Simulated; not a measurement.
# GaAs: relaxing cell and atoms and single point

The task, for GaAs: 2 runs in a chain (relaxing cell and atoms and single point).

Computed with an electronic-structure code (DFT r2SCAN, scalar-relativistic, plane waves, PAW, and further levels as typed in the inputs, unless a step's input says otherwise).

## (1) Starting point

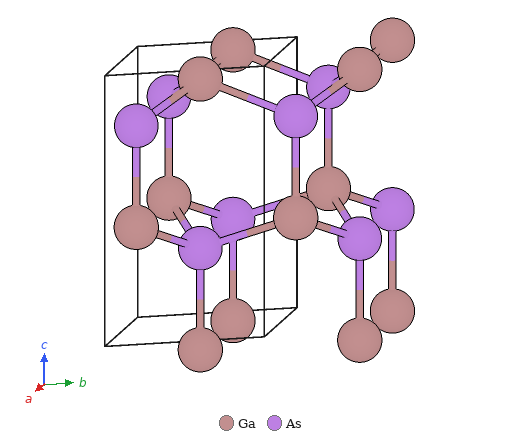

The starting structure, seen slightly off an axis (gallium pink, arsenic purple). 2×2×1 cells are drawn. Atoms on the faces are drawn again on the opposite ones.

As a file:

```
CELL_PARAMETERS angstrom
3.99727 0.00000 0.00000
-1.99864 3.46174 0.00000
0.00000 0.00000 6.52752
ATOMIC_POSITIONS crystal
Ga 0.33333 0.66667 0.00000
Ga 0.66667 0.33333 0.50000
As 0.33333 0.66667 0.37500
As 0.66667 0.33333 0.87500
```

## (2) Relaxing cell and atoms: GaAs, no spin

input.yaml

```yaml
crystal:
  lattice:
    - [3.99727463, 0.0, 0.0]
    - [-1.998637315, 3.4617413755, 0.0]
    - [0.0, 0.0, 6.52752214]
  atoms:
    - { symbol: Ga, position: [0.3333333333, 0.6666666667, 0.0] }
    - { symbol: Ga, position: [0.6666666667, 0.3333333333, 0.5] }
    - { symbol: As, position: [0.3333333333, 0.6666666667, 0.375] }
    - { symbol: As, position: [0.6666666667, 0.3333333333, 0.875] }
scf:
  occupations: { method: gaussian, width: 0.01 }
output:
  forces: true
  stress: true
hamiltonian:
  xc: r2scan
kpoints:
  mp_grid: { grid: [8, 8, 5] }
relax:
  f_tol: 0.002
  cell: { stress_tol: 0.03 }
```

Command:

```sh
dft run input.yaml --threads 12 --pin off --max-ram 24576MiB --backend cpu --events-out ev --progress --plain --runs-dir out
```

Log:

```text
Warning: RAYON_NUM_THREADS=12 ignored (pool sized by the plan → 12); use --threads N
Engine: dft, x86_64-unknown-linux-gnu
Pseudopotentials: kind: paw
Pseudopotential: Ga, paw, valence charge 13, recommended cutoff 500 eV (meta_gga), Ga.paw
Pseudopotential: As, paw, valence charge 15, recommended cutoff 500 eV (meta_gga), As.paw
Functional definition: r2SCAN
  parameter k0 = 0.174
  parameter k1 = 0.065
  parameter a1 = 4.9479
  exchange = r2scan_x(k0 = k0, k1 = k1, a1 = a1)
  correlation = r2scan_c
Crystal: 4 atoms, lattice volume = 90.325 Å³
Basis set: ecut = 500 eV, 2297 PW (Γ), exchange–correlation on 120×120×192 points (64 copies of the dense FFT grid, shifted against one another)
Bands: 34, of which v1, the nominal top of the filled ones, is band 28 counted from 1 (27 counted from 0)
Symmetry: 12 space group operations
Space group: P63mc (ITA 186), of the structure as read, at distance tolerance 4.5e-5 Å
k-points: 30 of 320 (time reversal used)
Non-local potential: Ga, projectors of the file, l = 0: 2, l = 1: 2, l = 2: 3, l = 3: 1
Non-local potential: As, projectors of the file, l = 0: 2, l = 1: 2, l = 2: 3, l = 3: 1
PAW form: soft (Blöchl's): semilocal exchange-correlation on the pseudo side does not see the compensation charge
PAW frozen core: Ga, regenerated for the run's functional (the file was generated under x = pbe(κ = 0.804, μ = 0.2195149727645171), c = pbe(β = 0.06672455060314922))
PAW frozen core: As, regenerated for the run's functional (the file was generated under x = pbe(κ = 0.804, μ = 0.2195149727645171), c = pbe(β = 0.06672455060314922))
PAW one-centre angular grid: Ga, 590 points (default); XC on 160 Gauss nodes
PAW one-centre angular grid: As, 590 points (default); XC on 160 Gauss nodes
Initial density: superposition of atomic densities (neutral atoms: chi_scale 0, normalization atom), corrected by the library's trained network
Initial wavefunctions: pseudopotential atomic-orbital guess
Functional: x = r2scan, c = r2scan; τ floored in thin density (d = 2e-4 eV/Å³)
SCF iter   1: F=—  HF=-17311.442110 eV  |F-HF|=—  |Δ(HF+E_count)|=         —  Δρ=8.09e-3  dr2=2.21e-2  dr2_τ=9.00e-3  ethr=1.77e-3  ⟨swp⟩=6.2  Hψ=3808  notcnv=0
preconditioner: auto → Resta (q_TF=auto, 2.519 Å⁻¹)  ε∞=3.3  [insulator: Δε(μ)=0.967 eV  Ē_g=15.478 eV  σ=0.010 eV  W_gap=1.00  n_scr=22 (ndim 8)  ℏωp=23.4 eV  f_vac=0.083  D(μ)=0.00/eV (n_scr^D=0)  ε∞_Penn≈3.3]
SCF iter   2: F=—  HF=-17311.461703 eV  |F-HF|=—  |Δ(HF+E_count)|=   1.96e-2  Δρ=2.11e-3  dr2=2.24e-3  dr2_τ=7.73e-5  ethr=3.94e-5  ⟨swp⟩=3.0  Hψ=2366  notcnv=0  defer=40
SCF iter   3: F=—  HF=-17311.461488 eV  |F-HF|=—  |Δ(HF+E_count)|=   2.14e-4  Δρ=1.82e-3  dr2=1.25e-3  dr2_τ=7.17e-6  ethr=3.99e-6  ⟨swp⟩=2.0  Hψ=1660  notcnv=0  defer=10
automatic band count: iteration 3 solves 33 bands in place of 34: the levels show a gap, and the empty bands left out lie too high to hold charge; the band table lists the bands solved (type scf.n_extra_bands for more)
SCF iter   4: F=—  HF=-17311.461748 eV  |F-HF|=—  |Δ(HF+E_count)|=   2.60e-4  Δρ=2.87e-4  dr2=5.51e-5  dr2_τ=1.25e-6  ethr=2.23e-6  ⟨swp⟩=3.0  Hψ=1960  notcnv=0  defer=10
SCF iter   5: F=—  HF=-17311.461724 eV  |F-HF|=—  |Δ(HF+E_count)|=   2.40e-5  Δρ=9.33e-5  dr2=5.01e-6  dr2_τ=1.71e-7  ethr=9.83e-8  ⟨swp⟩=2.0  Hψ=1820  notcnv=0  defer=10
SCF iter   6: F=—  HF=-17311.461731 eV  |F-HF|=—  |Δ(HF+E_count)|=   6.22e-6  Δρ=3.46e-5  dr2=1.30e-6  dr2_τ=1.25e-8  ethr=8.94e-9  ⟨swp⟩=2.0  Hψ=1517  notcnv=0  defer=10
SCF iter   7: F=—  HF=-17311.461732 eV  |F-HF|=—  |Δ(HF+E_count)|=   1.04e-6  Δρ=9.30e-6  dr2=1.21e-7  dr2_τ=4.69e-10  ethr=2.31e-9  ⟨swp⟩=2.0  Hψ=1220  notcnv=0  defer=10
SCF iter   8: F=-17311.461732 eV  HF=-17311.461732 eV  |F-HF|=1.78e-10  |Δ(HF+E_count)|=   2.16e-8  Δρ=8.42e-7  dr2=7.08e-10  dr2_τ=8.87e-12  ethr=1.79e-10  ⟨swp⟩=4.0  Hψ=3403  notcnv=0
SCF 1 converged in 8 iterations: F = -17311.461732 eV  dr2 = 7.08e-10
relax step   1: F+E_penalty+E_count = -17311.46173164 eV  Δ(F+E_penalty+E_count) = +0.000e0 eV  max|allowed force component| = 7.030e-3 eV/Å  Δτ_max = 0.0000 Å  P = +0.554 GPa  Ω = 90.325 Å³  (8 SCF iters, dr2 threshold 1.00e-7 eV, accepted)
Crystal: 4 atoms, lattice volume = 90.927 Å³
Basis set: ecut = 500 eV, 2311 PW (Γ), exchange–correlation on 120×120×192 points (64 copies of the dense FFT grid, shifted against one another)
Initial density: handed on by an earlier stage of this run
Initial wavefunctions: those handed on with the density
iter 1 solved again at ethr=1.70e-6 eV; its pass at ethr=3.10e-3 eV (dr2=9.54e-4 eV) is discarded
SCF iter   1: F=—  HF=-17311.459292 eV  |F-HF|=—  |Δ(HF+E_count)|=         —  Δρ=1.37e-3  dr2=9.69e-4  dr2_τ=1.68e-3  ethr=1.70e-6  ⟨swp⟩=2.1  Hψ=5135  notcnv=0
automatic band count: iteration 1 solves 32 bands in place of 34: the levels show a gap, and the empty bands left out lie too high to hold charge; the band table lists the bands solved (type scf.n_extra_bands for more)
preconditioner: auto → Resta (q_TF=auto, 2.517 Å⁻¹)  ε∞=3.6  [insulator: Δε(μ)=0.944 eV  Ē_g=14.484 eV  σ=0.010 eV  W_gap=1.00  n_scr=22 (ndim 8)  ℏωp=23.4 eV  f_vac=0.082  D(μ)=0.00/eV (n_scr^D=0)  ε∞_Penn≈3.6]
SCF iter   2: F=—  HF=-17311.464026 eV  |F-HF|=—  |Δ(HF+E_count)|=   4.73e-3  Δρ=8.17e-4  dr2=4.27e-4  dr2_τ=1.36e-6  ethr=1.70e-6  ⟨swp⟩=2.9  Hψ=1671  notcnv=0
SCF iter   3: F=—  HF=-17311.463990 eV  |F-HF|=—  |Δ(HF+E_count)|=   3.66e-5  Δρ=1.63e-4  dr2=2.73e-5  dr2_τ=6.57e-7  ethr=7.62e-7  ⟨swp⟩=2.0  Hψ=1320  notcnv=0
SCF iter   4: F=—  HF=-17311.463996 eV  |F-HF|=—  |Δ(HF+E_count)|=   5.77e-6  Δρ=7.56e-5  dr2=3.29e-6  dr2_τ=5.82e-8  ethr=4.87e-8  ⟨swp⟩=2.0  Hψ=1500  notcnv=0
SCF iter   5: F=—  HF=-17311.463994 eV  |F-HF|=—  |Δ(HF+E_count)|=   1.64e-6  Δρ=3.43e-5  dr2=1.28e-6  dr2_τ=1.28e-8  ethr=5.87e-9  ⟨swp⟩=2.0  Hψ=1800  notcnv=0
SCF iter   6: F=-17311.463994 eV  HF=-17311.463994 eV  |F-HF|=6.31e-9  |Δ(HF+E_count)|=   2.99e-7  Δρ=1.11e-5  dr2=1.45e-7  dr2_τ=1.19e-9  ethr=7.14e-10  ⟨swp⟩=2.9  Hψ=3716  notcnv=0
SCF 2 converged in 6 iterations: F = -17311.463994 eV  dr2 = 1.45e-7
relax step   2: F+E_penalty+E_count = -17311.46399422 eV  Δ(F+E_penalty+E_count) = -2.263e-3 eV  max|allowed force component| = 6.342e-2 eV/Å  Δτ_max = 0.0094 Å  P = +0.028 GPa  Ω = 90.927 Å³  energy of the carried Pulay correction = -1.479e-4 eV  (6 SCF iters, dr2 threshold 4.00e-7 eV, accepted)
Crystal: 4 atoms, lattice volume = 90.940 Å³
iter 1 solved again at ethr=2.75e-7 eV; its pass at ethr=3.10e-3 eV (dr2=1.54e-4 eV) is discarded
SCF iter   1: F=—  HF=-17311.464409 eV  |F-HF|=—  |Δ(HF+E_count)|=         —  Δρ=6.60e-4  dr2=1.70e-4  dr2_τ=3.63e-4  ethr=2.75e-7  ⟨swp⟩=2.2  Hψ=4730  notcnv=0
automatic band count: iteration 1 solves 32 bands in place of 34: the levels show a gap, and the empty bands left out lie too high to hold charge; the band table lists the bands solved (type scf.n_extra_bands for more)
preconditioner: auto → Resta (q_TF=auto, 2.517 Å⁻¹)  ε∞=3.6  [insulator: Δε(μ)=0.966 eV  Ē_g=14.485 eV  σ=0.010 eV  W_gap=1.00  n_scr=22 (ndim 8)  ℏωp=23.4 eV  f_vac=0.080  D(μ)=0.00/eV (n_scr^D=0)  ε∞_Penn≈3.6]
SCF iter   2: F=—  HF=-17311.465221 eV  |F-HF|=—  |Δ(HF+E_count)|=   8.13e-4  Δρ=3.79e-4  dr2=6.89e-5  dr2_τ=2.60e-7  ethr=2.75e-7  ⟨swp⟩=2.1  Hψ=1630  notcnv=0
SCF iter   3: F=—  HF=-17311.465220 eV  |F-HF|=—  |Δ(HF+E_count)|=   1.11e-6  Δρ=7.23e-5  dr2=4.39e-6  dr2_τ=5.79e-8  ethr=1.23e-7  ⟨swp⟩=2.0  Hψ=1193  notcnv=0
SCF iter   4: F=-17311.465222 eV  HF=-17311.465222 eV  |F-HF|=1.05e-7  |Δ(HF+E_count)|=   1.29e-6  Δρ=1.54e-5  dr2=2.17e-7  dr2_τ=3.03e-9  ethr=4.49e-10  ⟨swp⟩=3.0  Hψ=3960  notcnv=0
SCF 3 converged in 4 iterations: F = -17311.465222 eV  dr2 = 2.17e-7
relax step   3: F+E_penalty+E_count = -17311.46522178 eV  Δ(F+E_penalty+E_count) = -1.228e-3 eV  max|allowed force component| = 1.542e-2 eV/Å  Δτ_max = 0.0049 Å  P = +0.034 GPa  Ω = 90.940 Å³  energy of the carried Pulay correction = -1.511e-4 eV  (4 SCF iters, dr2 threshold 2.51e-7 eV, accepted)
Crystal: 4 atoms, lattice volume = 90.978 Å³
iter 1 solved again at ethr=5.98e-9 eV; its pass at ethr=3.10e-3 eV (dr2=3.35e-6 eV) is discarded
SCF iter   1: F=—  HF=-17311.465228 eV  |F-HF|=—  |Δ(HF+E_count)|=         —  Δρ=8.37e-5  dr2=3.21e-6  dr2_τ=6.56e-6  ethr=5.98e-9  ⟨swp⟩=2.0  Hψ=4534  notcnv=0
automatic band count: iteration 1 solves 32 bands in place of 34: the levels show a gap, and the empty bands left out lie too high to hold charge; the band table lists the bands solved (type scf.n_extra_bands for more)
preconditioner: auto → Resta (q_TF=auto, 2.516 Å⁻¹)  ε∞=3.6  [insulator: Δε(μ)=0.967 eV  Ē_g=14.484 eV  σ=0.010 eV  W_gap=1.00  n_scr=22 (ndim 8)  ℏωp=23.4 eV  f_vac=0.080  D(μ)=0.00/eV (n_scr^D=0)  ε∞_Penn≈3.6]
SCF iter   2: F=—  HF=-17311.465240 eV  |F-HF|=—  |Δ(HF+E_count)|=   1.25e-5  Δρ=4.66e-5  dr2=1.16e-6  dr2_τ=8.30e-9  ethr=5.72e-9  ⟨swp⟩=2.1  Hψ=1502  notcnv=0
SCF iter   3: F=—  HF=-17311.465240 eV  |F-HF|=—  |Δ(HF+E_count)|=   2.76e-7  Δρ=1.30e-5  dr2=1.64e-7  dr2_τ=1.93e-9  ethr=2.07e-9  ⟨swp⟩=2.8  Hψ=1452  notcnv=0
SCF iter   4: F=-17311.465240 eV  HF=-17311.465240 eV  |F-HF|=8.48e-9  |Δ(HF+E_count)|=   9.26e-8  Δρ=3.95e-6  dr2=1.13e-8  dr2_τ=1.61e-10  ethr=3.25e-11  ⟨swp⟩=3.0  Hψ=4203  notcnv=0
SCF 4 converged in 4 iterations: F = -17311.465240 eV  dr2 = 1.13e-8
relax step   4: F+E_penalty+E_count = -17311.46524040 eV  Δ(F+E_penalty+E_count) = -1.863e-5 eV  max|allowed force component| = 4.432e-3 eV/Å  Δτ_max = 0.0006 Å  P = +0.005 GPa  Ω = 90.978 Å³  energy of the carried Pulay correction = -1.605e-4 eV  (4 SCF iters, dr2 threshold 1.82e-8 eV, accepted)
Crystal: 4 atoms, lattice volume = 90.985 Å³
iter 1 solved again at ethr=6.09e-10 eV; its pass at ethr=3.10e-3 eV (dr2=3.41e-7 eV) is discarded
SCF iter   1: F=—  HF=-17311.465241 eV  |F-HF|=—  |Δ(HF+E_count)|=         —  Δρ=2.59e-5  dr2=3.68e-7  dr2_τ=6.19e-7  ethr=6.09e-10  ⟨swp⟩=2.0  Hψ=4534  notcnv=0
automatic band count: iteration 1 solves 32 bands in place of 34: the levels show a gap, and the empty bands left out lie too high to hold charge; the band table lists the bands solved (type scf.n_extra_bands for more)
preconditioner: auto → Resta (q_TF=auto, 2.516 Å⁻¹)  ε∞=3.6  [insulator: Δε(μ)=0.966 eV  Ē_g=14.484 eV  σ=0.010 eV  W_gap=1.00  n_scr=22 (ndim 8)  ℏωp=23.4 eV  f_vac=0.080  D(μ)=0.00/eV (n_scr^D=0)  ε∞_Penn≈3.6]
SCF iter   2: F=—  HF=-17311.465242 eV  |F-HF|=—  |Δ(HF+E_count)|=   8.84e-7  Δρ=1.34e-5  dr2=9.40e-8  dr2_τ=1.06e-9  ethr=6.09e-10  ⟨swp⟩=2.0  Hψ=1501  notcnv=0
SCF iter   3: F=—  HF=-17311.465242 eV  |F-HF|=—  |Δ(HF+E_count)|=   2.07e-8  Δρ=3.59e-6  dr2=1.02e-8  dr2_τ=1.65e-10  ethr=1.68e-10  ⟨swp⟩=2.0  Hψ=1469  notcnv=0
SCF iter   4: F=-17311.465242 eV  HF=-17311.465242 eV  |F-HF|=1.28e-9  |Δ(HF+E_count)|=   6.42e-9  Δρ=1.32e-6  dr2=1.42e-9  dr2_τ=1.88e-11  ethr=4.36e-12  ⟨swp⟩=4.1  Hψ=3302  notcnv=0
SCF 5 converged in 4 iterations: F = -17311.465242 eV  dr2 = 1.42e-9
relax step   5: F+E_penalty+E_count = -17311.46524159 eV  Δ(F+E_penalty+E_count) = -1.185e-6 eV  max|allowed force component| = 2.084e-5 eV/Å  Δτ_max = 0.0002 Å  P = -0.000 GPa  Ω = 90.985 Å³  energy of the carried Pulay correction = -1.622e-4 eV  (4 SCF iters, dr2 threshold 2.44e-9 eV, accepted)
Basis set: ecut = 500 eV, 2311 PW (Γ), exchange–correlation on 120×120×200 points (64 copies of the dense FFT grid, shifted against one another)
Initial wavefunctions: pseudopotential atomic-orbital guess (no wavefunctions were taken with the density)
iter 1 solved again at ethr=2.46e-7 eV; its pass at ethr=3.10e-3 eV (dr2=1.38e-4 eV) is discarded
SCF iter   1: F=—  HF=-17311.465368 eV  |F-HF|=—  |Δ(HF+E_count)|=         —  Δρ=7.54e-5  dr2=1.09e-7  dr2_τ=4.70e-8  ethr=2.46e-7  ⟨swp⟩=3.0  Hψ=6198  notcnv=0
eigensolver tolerance schedule: the retry pair's looser diagonalisation over-reported the residual by 1268.29 of it (diagonalisation noise at 0.11 of the residual, at the tolerance the schedule requests for it); recorded, not acted on — ethr = c·dr2/N_el stays at c = 1.0e-1
preconditioner: auto → Resta (q_TF=auto, 2.516 Å⁻¹)  ε∞=3.3  [insulator: Δε(μ)=0.966 eV  Ē_g=15.320 eV  σ=0.010 eV  W_gap=1.00  n_scr=22 (ndim 8)  ℏωp=23.4 eV  f_vac=0.080  D(μ)=0.00/eV (n_scr^D=0)  ε∞_Penn≈3.3]
SCF iter   2: F=—  HF=-17311.465404 eV  |F-HF|=—  |Δ(HF+E_count)|=   3.66e-5  Δρ=3.88e-5  dr2=5.47e-8  dr2_τ=3.06e-7  ethr=1.94e-10  ⟨swp⟩=2.2  Hψ=1742  notcnv=0
SCF iter   3: F=—  HF=-17311.465410 eV  |F-HF|=—  |Δ(HF+E_count)|=   5.36e-6  Δρ=1.16e-5  dr2=3.12e-9  dr2_τ=2.85e-8  ethr=9.78e-11  ⟨swp⟩=2.0  Hψ=1560  notcnv=0
SCF iter   4: F=—  HF=-17311.465410 eV  |F-HF|=—  |Δ(HF+E_count)|=   5.64e-7  Δρ=9.17e-7  dr2=1.89e-10  dr2_τ=1.42e-10  ethr=5.57e-12  ⟨swp⟩=2.0  Hψ=1560  notcnv=0
SCF iter   5: F=—  HF=-17311.465410 eV  |F-HF|=—  |Δ(HF+E_count)|=   2.46e-9  Δρ=1.67e-7  dr2=2.08e-11  dr2_τ=4.66e-13  ethr=1.00e-12  ⟨swp⟩=2.0  Hψ=1515  notcnv=0
SCF iter   6: F=-17311.465410 eV  HF=-17311.465410 eV  |F-HF|=5.82e-11  |Δ(HF+E_count)|=  4.00e-11  Δρ=1.26e-7  dr2=3.56e-12  dr2_τ=2.80e-12  ethr=1.00e-12  ⟨swp⟩=5.1  Hψ=4342  notcnv=0
SCF 6 converged in 6 iterations: F = -17311.465410 eV  dr2 = 3.56e-12
relax step   6: F+E_penalty+E_count = -17311.46541014 eV  Δ(F+E_penalty+E_count) = -1.686e-4 eV  max|allowed force component| = 2.156e-5 eV/Å  Δτ_max = 0.0000 Å  P = +0.001 GPa  Ω = 90.985 Å³  stress off target by 3.21e-3 GPa  SCF on the basis re-selected at this cell (its energy is not comparable with the rows above)  (6 SCF iters)
basis re-selected at this cell: Δ(F+E_penalty+E_count) = -1.686e-4 eV, ΔP = +0.001 GPa vs the last step (what re-selecting the basis moved, of the pressure what is left beyond the Pulay correction that the steps carried, after the strain that the cell walked since its last selection, with what the two solves' SCF thresholds leave and, on support functions, any second-order correction that the steps lacked; it is no measure of the basis error at this ecutwfc). The dense FFT grid was sized anew with the basis: this SCF ran on 30×30×50 points, the steps before it on 30×30×48, so part of this shift can come from that change (see relax.cell in the input reference). This SCF's stress stands 3.21e-3 GPa from its target on what of the cell is left free (relax.cell.stress_tol is 3.00e-2 GPa) and its largest allowed force component is 2.16e-5 eV/Å (relax.f_tol is 2.00e-3 eV/Å): within both
SCF converged after 6 iterations
Free energy (F): -17311.465410 eV
Harris-Foulkes:  -17311.465410 eV  (|F-HF|=5.82e-11)
Internal energy: -17311.465410 eV  (E = F + TS)
E sigma→0 (E₀):  -17311.465410 eV
Fermi energy:    8.427700 eV
--- Per-component energies (eV) ---
  E_band       = -666.648591
  E_kinetic    = 436.902140
  E_local      = -7873.069760  (includes V_loc(G=0)·N_el)
  E_nonlocal   = -485.665134
  E_hartree    = 3969.699215
  E_xc         = -273.054121
  E_vxc        = -287.587862  (∫ρ·V_xc dr)
  E_paw        = -7704.221249  (= ΣΔE_a)
  E_vpaw       = -411.635799  (= ΣTr[D̂ρ^β])
  E_aug_tail   = -0.000083  (compensation charges beyond the density's cutoff)
  E_vtau       = 15.009463  (kinetic-family band-sum trace: ∫τ·v_τ [+ j·A + Jᵃ·Aᵃ] dr)
  E_ewald      = -5377.835463
  E_core_change = -4.220955  (= ΣΔE_core)
  E_smearing   = -0.000000  (= −TS)
  E_closure    = -0.000000  (closes the sum)
  Σ components = -17311.465410   (vs F -17311.465410, Δ=0.00e0)
--- Forces (eV/Å), atoms counted from 1 ---
  atom   1  Ga    -0.00000000    -0.00000000    -0.00002219
  atom   2  Ga     0.00000000     0.00000000    -0.00002219
  atom   3  As     0.00000000    -0.00000000     0.00002093
  atom   4  As     0.00000000     0.00000000     0.00002093
  max |Σ_I F_I| component: 2.52e-6 eV/Å
--- Stress (GPa, compression-positive) ---
        0.000108      -0.000000       0.000000
       -0.000000       0.000108      -0.000000
        0.000000      -0.000000       0.003207
  P = ⅓ Tr σ = 0.0011 GPa (0.011 kbar)
--- Relaxed structure (5 steps of the walk, 5 accepted, 1 SCFs on fresh bases) ---
  F+E_penalty+E_count = -17311.46541014 eV   max|allowed force component| = 2.156e-5 eV/Å   (the final SCF, on the basis selected at the relaxed cell)
  cell:  # Å, volume = 90.9850 Å³
    - [3.993814406571724, 9.151537296261061e-34, 9.722914937644953e-34]
    - [-1.996907203285862, 3.4587447340913853, 5.246154550708669e-19]
    - [1.3542533964970844e-33, 9.892243892642144e-19, 6.586633508306083]
  atoms:
    - { symbol: Ga, position: [0.3333333333333333, 0.6666666666666666, 0.0005659079476187013] }
    - { symbol: Ga, position: [0.6666666666666665, 0.3333333333333333, 0.5005659079476186] }
    - { symbol: As, position: [0.3333333333333333, 0.6666666666666666, 0.3744340920523812] }
    - { symbol: As, position: [0.6666666666666665, 0.3333333333333333, 0.874434092052381] }
```

Run time: 7.8 s. Hardware: 12 threads of AMD EPYC 7R13 (Zen 3), shared host; peak memory 0.82 GiB.

The steps of the relaxation:

```
step  energy from step 1 (eV/cell)  largest force component (eV/Å)  pressure (GPa)  volume (Å³)
   1                        0.0000                          0.0070            0.55        90.32
   2                       -0.0023                          0.0634            0.03        90.93
   3                       -0.0035                          0.0154            0.03        90.94
   4                       -0.0035                          0.0044            0.00        90.98
   5                       -0.0035                          0.0000            0.00        90.99
   6                       -0.0037                          0.0000            0.00        90.99
```

Step 1 is the start. Step 6 repeats the geometry before it on a plane-wave basis chosen anew for that cell, so its energy need not be comparable with the rows above.

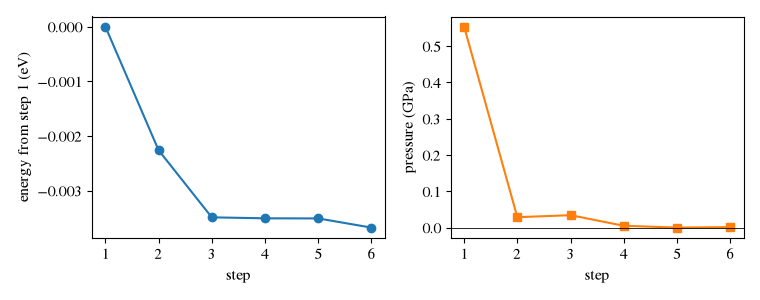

Energy and pressure along the relaxation.

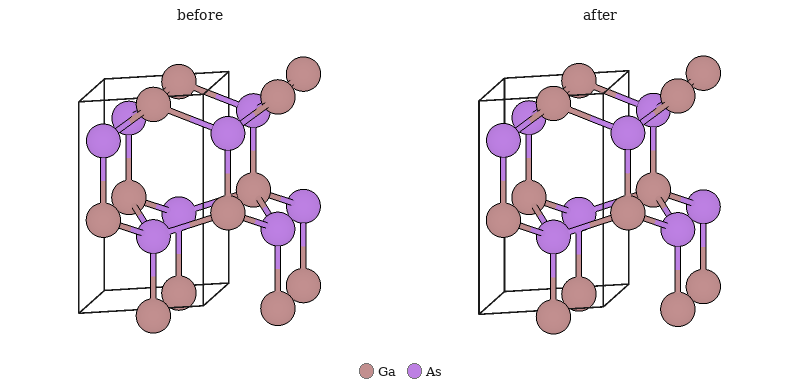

Before and after, at one scale. The change is too small to see at this scale.

|  | before | after | change |
| --- | --- | --- | --- |
| a (Å) | 3.997 | 3.994 | -0.1 % |
| b (Å) | 3.997 | 3.994 | -0.1 % |
| c (Å) | 6.528 | 6.587 | +0.9 % |
| volume (Å³/atom) | 22.58 | 22.75 | +0.7 % |
| shortest distance (Å) | 2.448 | 2.451 | +0.1 % |
| space group (0.01 Å) | P6_3mc | P6_3mc | same |

The run keeps the 12 symmetry operations of the start, so it could not have lowered the symmetry.

(Continued in part 2 of 2.)
